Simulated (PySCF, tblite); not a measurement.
# C₅H₄F₂N₂: diradical character

Aim: compute the diradical character of C₅H₄F₂N₂ (`FC(F)c1ccnnc1`).

Programs: tblite 0.8.0 and PySCF 2.14.0, with routines of our own; each step states its level. All values are computed. Atoms count from 0.

### Step 1. The system as given

13 atoms, charge 0, high-spin multiplicity 1; geometry from: distance geometry.

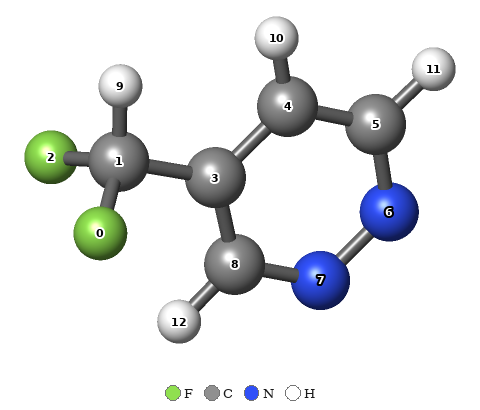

The starting geometry (fluorine green, carbon grey, nitrogen blue, hydrogen white).

### Step 2. Optimising the geometry with GFN2-xTB, multiplicity 1

Job settings and geometry (Å):

```
{"job": {"kind": "relax", "method": "GFN2-xTB"}, "charge": 0, "multiplicity": 1}
F      2.345300     0.123800     1.313800
C      1.801500    -0.301300     0.130700
F      2.369000     0.288500    -0.991300
C      0.342200     0.051700     0.052000
C     -0.623000    -0.918100    -0.173500
C     -1.957000    -0.549700    -0.238800
N     -2.291100     0.760500    -0.079700
N     -1.372100     1.696000     0.136700
C     -0.073200     1.358800     0.203400
H      1.889500    -1.411600    -0.021500
H     -0.358500    -1.939200    -0.297100
H     -2.737300    -1.300900    -0.416400
H      0.664900     2.141700     0.381800
```

Started as:

```console
OMP_NUM_THREADS=1 python exch_run.py task.json out
```

One launch serves the whole session: the jobs run in the order shown.

Output:

```text
step      E/eV     max force
  0    -761.71445    2.415
  1    -761.92876    1.148
  2    -762.00109    0.850
  3    -762.05741    0.479
  4    -762.07296    0.305
  5    -762.08564    0.380
  6    -762.09399    0.347
  7    -762.09894    0.189
  8    -762.10181    0.147
  9    -762.10411    0.137
 10    -762.10546    0.112
 11    -762.10608    0.060
 12    -762.10641    0.042
 13    -762.10670    0.057
 14    -762.10697    0.050
 15    -762.10723    0.039
 16    -762.10749    0.042
 17    -762.10776    0.051
 18    -762.10800    0.050
 19    -762.10821    0.042
 20    -762.10836    0.045
 21    -762.10848    0.033
 22    -762.10858    0.031
 23    -762.10868    0.035
 24    -762.10876    0.026
 25    -762.10881    0.017
```

Along the way:

```tsv
step	energy from step 0 (eV)	largest force (eV/Å)
0	0.0000	2.4150
1	-0.2143	1.1477
2	-0.2866	0.8502
3	-0.3430	0.4788
4	-0.3585	0.3051
5	-0.3712	0.3799
6	-0.3795	0.3472
7	-0.3845	0.1891
8	-0.3874	0.1470
9	-0.3897	0.1366
10	-0.3910	0.1117
11	-0.3916	0.0603
12	-0.3920	0.0421
13	-0.3922	0.0570
14	-0.3925	0.0502
15	-0.3928	0.0391
16	-0.3930	0.0425
17	-0.3933	0.0507
18	-0.3935	0.0499
19	-0.3938	0.0423
20	-0.3939	0.0448
21	-0.3940	0.0334
22	-0.3941	0.0307
23	-0.3942	0.0354
24	-0.3943	0.0264
25	-0.3944	0.0166
```

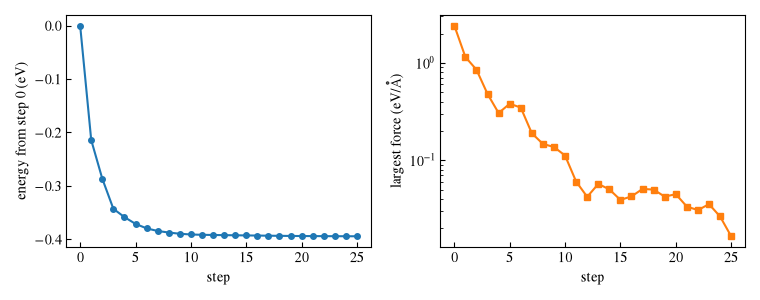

Energy and force, step by step.

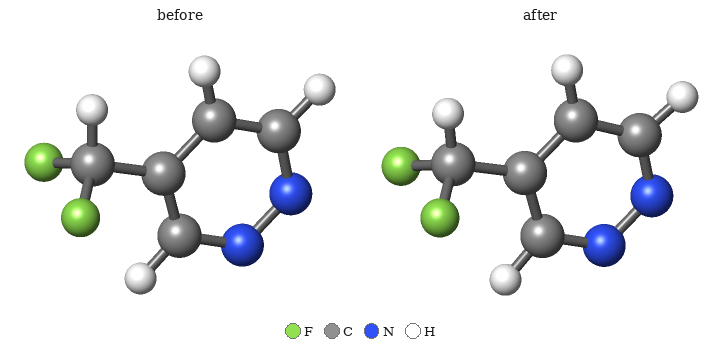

The geometry before (left) and after (right).

Distances of close pairs at the start and the end, largest changes first:

```tsv
bond	before (Å)	after (Å)	change (Å)
C5–N6	1.361	1.318	-0.044
N6–N7	1.329	1.296	-0.033
C1–F2	1.389	1.357	-0.032
N7–C8	1.344	1.317	-0.027
C1–H9	1.124	1.101	-0.023
C3–C8	1.380	1.399	+0.020
C4–H10	1.062	1.080	+0.018
C5–H11	1.098	1.080	-0.017
```

The next job starts from the end point, and lists it.

### Step 3. Relaxing the molecule at PBE0-D3(BJ)/def2-SVP, multiplicity 1

Job settings and geometry (Å):

```
{"job": {"kind": "geom", "xc": "PBE0", "basis": "def2-SVP", "d3": "d3bj", "grid": 1, "mult": 1}, "charge": 0, "multiplicity": 1}
F      2.354945     0.137591     1.235672
C      1.799018    -0.318360     0.087312
F      2.463357     0.293448    -0.925038
C      0.331644     0.014066     0.034369
C     -0.636917    -0.948152    -0.184758
C     -1.957951    -0.502285    -0.231016
N     -2.289086     0.763160    -0.072266
N     -1.381597     1.663437     0.141344
C     -0.108520     1.332375     0.197482
H      1.998962    -1.399220     0.017968
H     -0.389106    -1.991082    -0.315626
H     -2.779953    -1.182645    -0.400728
H      0.586627     2.138840     0.379928
```

Output:

```text
step   0  E = -501.17555629  max force = 0.019944
step   1  E = -501.17680744  max force = 0.004094
step   2  E = -501.17682205  max force = 0.003268
step   3  E = -501.17688428  max force = 0.001036
step   4  E = -501.17688634  max force = 0.000790
step   5  E = -501.17689175  max force = 0.000252
optimisation converged
```

Run time: 79 s. Hardware: 1 thread of Arm Neoverse N1, shared host; peak memory 0.55 GiB.

Relaxation path:

```tsv
step	energy from step 0 (eV)	largest force component (eV/Å)
0	0.0000	1.0256
1	-0.0340	0.2105
2	-0.0344	0.1680
3	-0.0361	0.0533
4	-0.0362	0.0406
5	-0.0363	0.0130
```

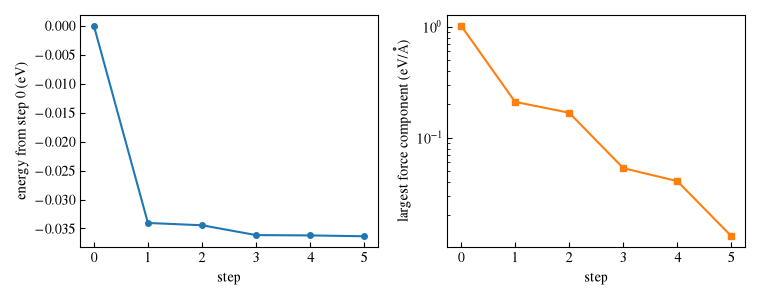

Energy and force, step by step.

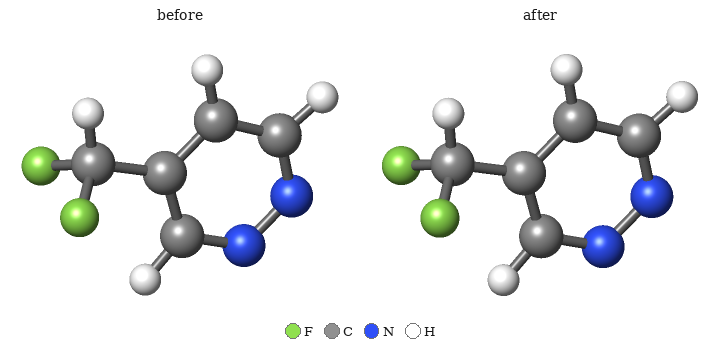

Before and after, at one scale.

Distances of close pairs at the start and the end, largest changes first:

```tsv
bond	before (Å)	after (Å)	change (Å)
N6–N7	1.296	1.317	+0.021
C8–H12	1.080	1.094	+0.014
C5–H11	1.080	1.094	+0.014
C4–H10	1.080	1.093	+0.013
C5–N6	1.318	1.327	+0.010
N7–C8	1.317	1.326	+0.009
C1–F2	1.357	1.350	-0.007
F0–C1	1.355	1.349	-0.005
```

The next job starts from the end point, and lists it.

```tsv
at the end point	value
point group (found at 0.08 Å tolerance)	C1
dipole moment (D)	n/a
```

### Step 4. Geometry optimisation at PBE0-D3(BJ)/def2-SVP, multiplicity 3

Job settings and geometry (Å):

```
{"job": {"kind": "geom", "xc": "PBE0", "basis": "def2-SVP", "d3": "d3bj", "grid": 1, "mult": 3, "from_first": true}, "charge": 0, "multiplicity": 3}
F      2.340450     0.142701     1.240185
C      1.803937    -0.320513     0.091885
F      2.448005     0.282731    -0.929326
C      0.340482     0.011043     0.036285
C     -0.632748    -0.944476    -0.187108
C     -1.956573    -0.499206    -0.232373
N     -2.302880     0.772078    -0.072874
N     -1.376472     1.683807     0.141643
C     -0.099570     1.331595     0.196256
H      1.987201    -1.407766     0.029563
H     -0.386523    -2.000864    -0.323859
H     -2.784094    -1.193661    -0.405394
H      0.610208     2.143705     0.379762
```

Output:

```text
step   0  E = -501.07874661  max force = 0.046814
step   1  E = -501.07640006  max force = 0.056527
step   2  E = -501.08944501  max force = 0.014343
step   3  E = -501.09025425  max force = 0.005431
step   4  E = -501.09037277  max force = 0.003859
step   5  E = -501.09047298  max force = 0.001927
step   6  E = -501.09052049  max force = 0.001042
step   7  E = -501.09056700  max force = 0.001925
step   8  E = -501.09059681  max force = 0.002599
step   9  E = -501.09065986  max force = 0.002910
step  10  E = -501.09089503  max force = 0.004308
step  11  E = -501.09097106  max force = 0.003876
step  12  E = -501.09109796  max force = 0.002592
step  13  E = -501.09125460  max force = 0.004442
step  14  E = -501.09149501  max force = 0.007401
step  15  E = -501.09178943  max force = 0.008895
step  16  E = -501.09207856  max force = 0.005970
step  17  E = -501.09233979  max force = 0.004285
step  18  E = -501.09210648  max force = 0.004767
step  19  E = -501.09251221  max force = 0.001558
step  20  E = -501.09244740  max force = 0.000708
step  21  E = -501.09254517  max force = 0.000421
step  22  E = -501.09255194  max force = 0.000245
optimisation converged
```

Run time: 9.6 min. Hardware: 1 thread of Arm Neoverse N1, shared host; peak memory 0.61 GiB.

The steps of the relaxation: (the energy doesn't fall at every step)

```tsv
step	energy from step 0 (eV)	largest force component (eV/Å)
0	0.0000	2.4073
1	0.0639	2.9067
2	-0.2911	0.7375
3	-0.3131	0.2793
4	-0.3164	0.1984
5	-0.3191	0.0991
6	-0.3204	0.0536
7	-0.3216	0.0990
8	-0.3225	0.1336
9	-0.3242	0.1496
10	-0.3306	0.2215
11	-0.3326	0.1993
12	-0.3361	0.1333
13	-0.3404	0.2284
14	-0.3469	0.3806
15	-0.3549	0.4574
16	-0.3628	0.3070
17	-0.3699	0.2203
18	-0.3635	0.2451
19	-0.3746	0.0801
20	-0.3728	0.0364
21	-0.3755	0.0216
22	-0.3757	0.0126
```

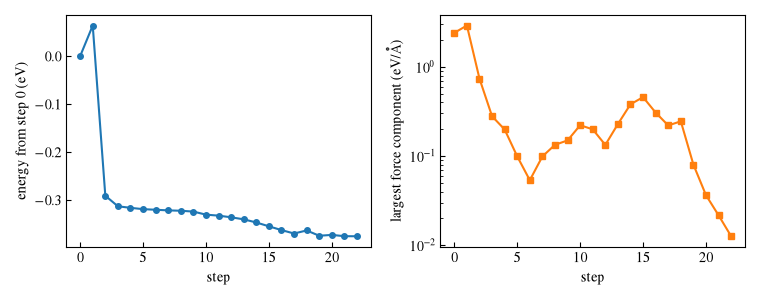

Energy and largest force along the relaxation.

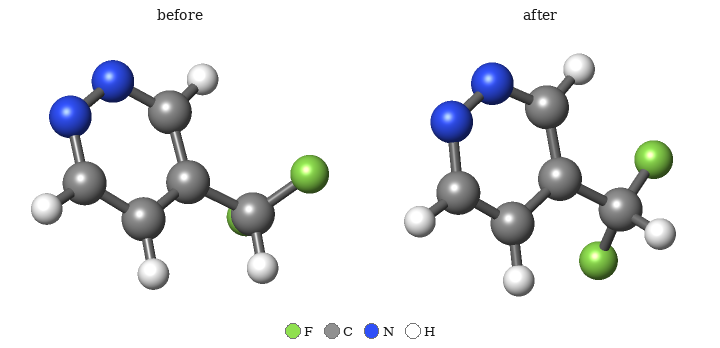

Before and after, at one scale.

Close pairs (by a distance rule), those that changed most:

```tsv
bond	before (Å)	after (Å)	change (Å)
C3–C4	1.382	1.453	+0.071
N6–N7	1.317	1.257	-0.061
C4–C5	1.397	1.370	-0.028
C5–N6	1.327	1.354	+0.027
C3–C8	1.401	1.384	-0.017
C1–C3	1.502	1.489	-0.012
C1–F2	1.350	1.358	+0.009
N7–C8	1.326	1.333	+0.007
```

Final coordinates:

```xyz
13
charge 0, multiplicity 3
F     2.5013    1.0004    0.2408
C     1.8185   -0.1358   -0.0263
F     2.1752   -0.5554   -1.2679
C     0.3499    0.1001    0.0453
C    -0.5909   -0.9435   -0.3231
C    -1.9316   -0.6861   -0.2149
N    -2.3135    0.5338    0.2309
N    -1.4949    1.4395    0.5288
C    -0.1694    1.3102    0.4710
H     2.1645   -0.9132    0.6818
H    -0.2497   -1.9098   -0.6956
H    -2.7173   -1.3994   -0.4665
H     0.4492    2.1604    0.7602
```

```tsv
at the end point	value
point group (found at 0.08 Å tolerance)	C1
dipole moment (D)	n/a
⟨S²⟩	2.022
```

### Step 5. Diradical character (C5H4F2N2 (triplet)): CASSCF and SC-NEVPT2/def2-SVP (4,4), geometry of multiplicity 1

Settings changed since step 4:

```diff
@@ -1,2 +1,2 @@
-{"job": {"kind": "geom", "xc": "PBE0", "basis": "def2-SVP", "d3": "d3bj", "grid": 1, "mult": 3, "from_first": true}, "charge": 0, "multiplicity": 3}
+{"job": {"kind": "cas", "basis": "def2-SVP", "active": "natural", "max": 4}, "charge": 0, "high_spin_multiplicity": 3}
 F      2.340450     0.142701     1.240185
```

Level: CASSCF and SC-NEVPT2/def2-SVP spin states, gas phase.

Output:

```text
start orbitals: natural orbitals of the high-spin HF determinant (converged)
active space: 4 electrons in 4 orbitals, 31 closed; orbitals optimised for multiplicities 3 1
macro   0  E = -498.9386334261  dE =  0.000e+00  |g| = 2.650e-01
macro   1  E = -498.9458850707  dE = -7.252e-03  |g| = 6.977e-02
macro   2  E = -498.9472705643  dE = -1.385e-03  |g| = 3.591e-02
macro   3  E = -498.9502741417  dE = -3.004e-03  |g| = 1.153e-01
macro   4  E = -498.9494422863  step rejected
macro   5  E = -498.9509530508  dE = -6.789e-04  |g| = 1.214e-01
macro   6  E = -498.9529886586  dE = -2.036e-03  |g| = 5.672e-02
macro   7  E = -498.9537015886  dE = -7.129e-04  |g| = 2.294e-02
macro   8  E = -498.9541765873  dE = -4.750e-04  |g| = 2.018e-02
macro   9  E = -498.9546397852  dE = -4.632e-04  |g| = 2.888e-02
macro  10  E = -498.9553019489  dE = -6.622e-04  |g| = 4.224e-02
macro  11  E = -498.9558156390  dE = -5.137e-04  |g| = 2.794e-02
macro  12  E = -498.9565453072  dE = -7.297e-04  |g| = 1.868e-02
macro  13  E = -498.9568697840  dE = -3.245e-04  |g| = 2.436e-02
macro  14  E = -498.9572434943  dE = -3.737e-04  |g| = 2.594e-02
macro  15  E = -498.9575345546  dE = -2.911e-04  |g| = 1.885e-02
macro  16  E = -498.9577201981  dE = -1.856e-04  |g| = 1.125e-02
macro  17  E = -498.9578267819  dE = -1.066e-04  |g| = 1.144e-02
macro  18  E = -498.9578727550  dE = -4.597e-05  |g| = 8.049e-03
macro  19  E = -498.9578970593  dE = -2.430e-05  |g| = 4.088e-03
macro  20  E = -498.9579019024  dE = -4.843e-06  |g| = 2.084e-03
macro  21  E = -498.9579028156  dE = -9.132e-07  |g| = 1.008e-03
macro  22  E = -498.9579030443  dE = -2.287e-07  |g| = 5.478e-04
macro  23  E = -498.9579030913  dE = -4.696e-08  |g| = 2.078e-04
CASSCF converged, mean energy = -498.9579030913
2S+1 = 3  root 0  E(CAS) = -498.89662924  E(NEVPT2) = -500.20716664  occupations 1.938 1.000 0.997 0.064
2S+1 = 3  root 1  E(CAS) = -498.76333684  E(NEVPT2) = -500.10543645  occupations 1.996 1.001 1.000 0.004
2S+1 = 1  root 0  E(CAS) = -499.01917695  E(NEVPT2) = -500.33017986  occupations 1.994 1.945 0.053 0.008
2S+1 = 1  root 1  E(CAS) = -498.84510182  E(NEVPT2) = -500.17566191  occupations 1.940 1.000 0.996 0.064
2S+1 = 1  root 2  E(CAS) = -498.72903844  E(NEVPT2) = -500.13431881  occupations 1.807 1.000 0.966 0.227
D(spin-spin) = 0.5457 cm-1, E/D = 0.109
D(spin-orbit) = -0.0389 cm-1, D(total) = 0.5068 cm-1, E/D = 0.117
```

Wall time 28 s (1 thread of Arm Neoverse N1, shared host); peak memory 0.46 GiB.

From this job:

```tsv
quantity	value
low less high spin (NEVPT2)	-77.2 kcal/mol
diradical index y0	0.05
zero-field D	0.507 cm⁻¹
```

Mulliken spin populations of the high-spin state:

F0 0.00; C1 0.01; F2 0.00; C3 0.18; C4 0.07; C5 0.26; N6 1.12; N7 0.40; C8 -0.05; H9 0.00; H10 0.00; H11 0.01; H12 0.00

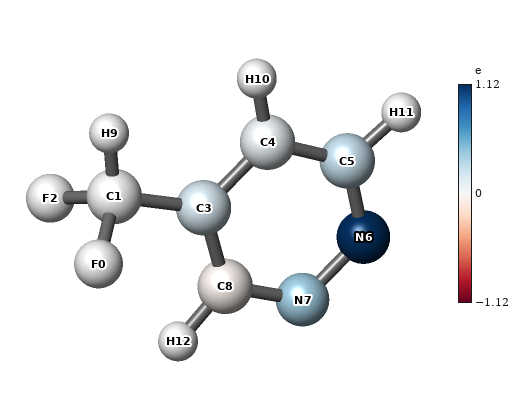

Mulliken spin populations of the high-spin state, as colours on the atoms.

Orbitals, density, ELF and potential are computed afterwards from the orbital file.

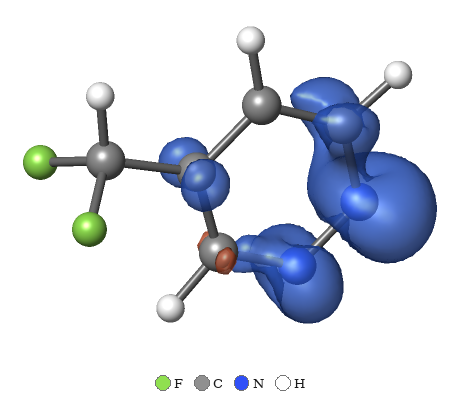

Spin density at ±0.07 e/Å³ (alpha excess blue, beta excess red).

### Step 6. Diradical character (C5H4F2N2 (triplet)): CASSCF and SC-NEVPT2/def2-SVP (2,2), geometry of multiplicity 1

Settings changed since step 5:

```diff
@@ -1,2 +1,2 @@
-{"job": {"kind": "cas", "basis": "def2-SVP", "active": "natural", "max": 4}, "charge": 0, "high_spin_multiplicity": 3}
+{"job": {"kind": "cas", "basis": "def2-SVP", "active": "magnetic"}, "charge": 0, "high_spin_multiplicity": 3}
 F      2.340450     0.142701     1.240185
```

Level: CASSCF and SC-NEVPT2/def2-SVP spin states, gas phase.

Output:

```text
start orbitals: natural orbitals of the high-spin HF determinant (converged)
active space: 2 electrons in 2 orbitals, 32 closed; orbitals optimised for multiplicities 3 1
macro   0  E = -498.9209323644  dE =  0.000e+00  |g| = 3.500e-01
macro   1  E = -498.9286235310  dE = -7.691e-03  |g| = 2.291e-01
macro   2  E = -498.9327198207  dE = -4.096e-03  |g| = 3.186e-02
macro   3  E = -498.9329504071  dE = -2.306e-04  |g| = 1.266e-02
macro   4  E = -498.9330236537  dE = -7.325e-05  |g| = 9.662e-03
macro   5  E = -498.9330485556  dE = -2.490e-05  |g| = 5.797e-03
macro   6  E = -498.9330862665  dE = -3.771e-05  |g| = 7.718e-03
macro   7  E = -498.9331820807  dE = -9.581e-05  |g| = 1.455e-02
macro   8  E = -498.9334065341  dE = -2.245e-04  |g| = 3.488e-02
macro   9  E = -498.9336164087  dE = -2.099e-04  |g| = 3.893e-02
macro  10  E = -498.9342398178  dE = -6.234e-04  |g| = 3.475e-02
macro  11  E = -498.9346369648  dE = -3.971e-04  |g| = 4.079e-02
macro  12  E = -498.9348755441  dE = -2.386e-04  |g| = 1.525e-02
macro  13  E = -498.9349529574  dE = -7.741e-05  |g| = 7.707e-03
macro  14  E = -498.9349669922  dE = -1.403e-05  |g| = 4.342e-03
macro  15  E = -498.9349694053  dE = -2.413e-06  |g| = 2.247e-03
macro  16  E = -498.9349702784  dE = -8.731e-07  |g| = 8.685e-04
macro  17  E = -498.9349704181  dE = -1.397e-07  |g| = 4.260e-04
macro  18  E = -498.9349704773  dE = -5.919e-08  |g| = 2.705e-04
CASSCF converged, mean energy = -498.9349704773
2S+1 = 3  root 0  E(CAS) = -498.87270684  E(NEVPT2) = -500.21128163  occupations 1.000 1.000
2S+1 = 1  root 0  E(CAS) = -498.99723411  E(NEVPT2) = -500.33119786  occupations 1.993 0.007
2S+1 = 1  root 1  E(CAS) = -498.81909422  E(NEVPT2) = -500.17673974  occupations 1.001 0.999
2S+1 = 1  root 2  E(CAS) = -498.55831821  E(NEVPT2) = -499.99372494  occupations 1.993 0.007
D(spin-spin) = 0.5965 cm-1, E/D = 0.104
D(spin-orbit) = -0.0128 cm-1, D(total) = 0.5838 cm-1, E/D = 0.106
```

Run time: 13 s. Hardware: 1 thread of Arm Neoverse N1, shared host; peak memory 0.4 GiB.

Key values:

```tsv
quantity	value
low less high spin (NEVPT2)	-75.2 kcal/mol
diradical index y0	0.01
zero-field D	0.584 cm⁻¹
```

[end of part 1 of 4]
